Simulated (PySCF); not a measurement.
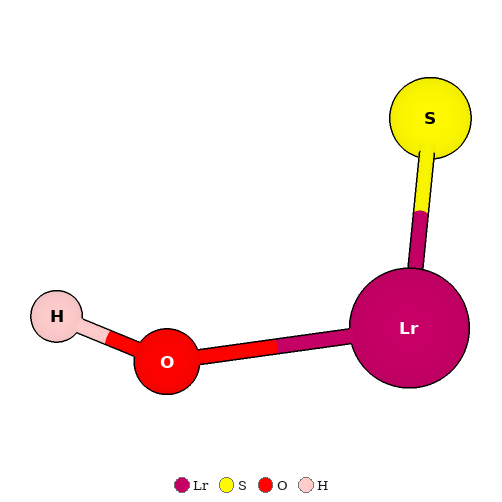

Charge 0, singlet. Sticks follow a distance rule. Harmonic vibrations computed with RKS-based PBE, Lr Stuttgart RSC 1997 with ECP60, S def2-SVP, O def2-SVP, H def2-SVP; scalar-relativistic core potentials; density fitting (PySCF 2.14.0) at a stationary point of the same level.

Q: Minimum or transition state?

A: A minimum: no imaginary frequency, and the lowest mode lies at 131 cm⁻¹.

Q: List the wavenumbers.

A: 6 modes: 131, 402, 415, 452, 612, 3793 cm⁻¹.

The search tried a few shapes and spins; others may lie lower.

Time and hardware: the PySCF run behind this (4 atoms in its input) took 3.1 min of wall time on 2 threads of AMD EPYC 7R43 (Zen 3). The host was shared, so the time is rough.
